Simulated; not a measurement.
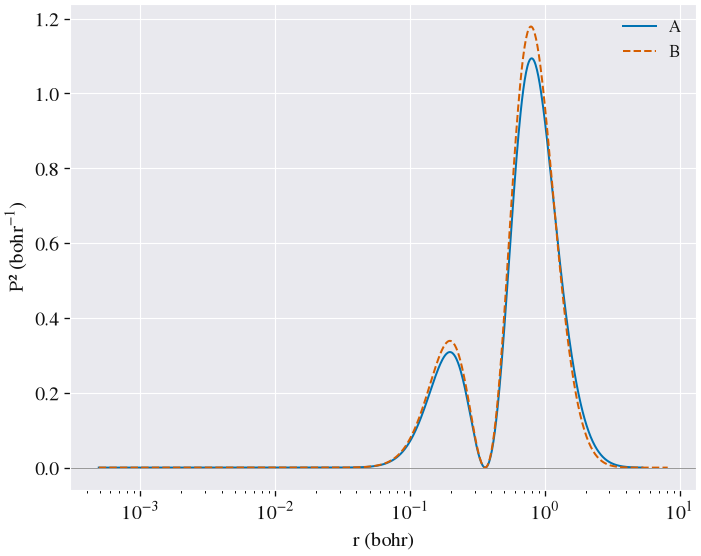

No²⁺ (Z = 102, 100 electrons) was computed in two configurations: [Rn] 5f12 6d2 (5f5/2: 6, 5f7/2: 6, 6d3/2: 2); [Rn] 5f14. The calculation used the in-house radial solver at this level: Dirac Kohn-Sham, PBEsol, spin-unpolarised, spherical densities, finite nucleus.

The plot shows P² of the 5f7/2 orbital in both runs (large components where relativistic).

> Assign A and B.

A is [Rn] 5f14 (⟨r⟩ = 1.07 bohr, eigenvalue −19.7 eV); B is [Rn] 5f12 6d2 (5f5/2: 6, 5f7/2: 6, 6d3/2: 2) (⟨r⟩ = 1.01 bohr, eigenvalue −28.9 eV). The orbital is smaller where the other electrons screen the nucleus less.

Of two timed runs behind this, the shorter needed 0.19 s of wall time and the longer 0.2 s, on one thread (processor not recorded).
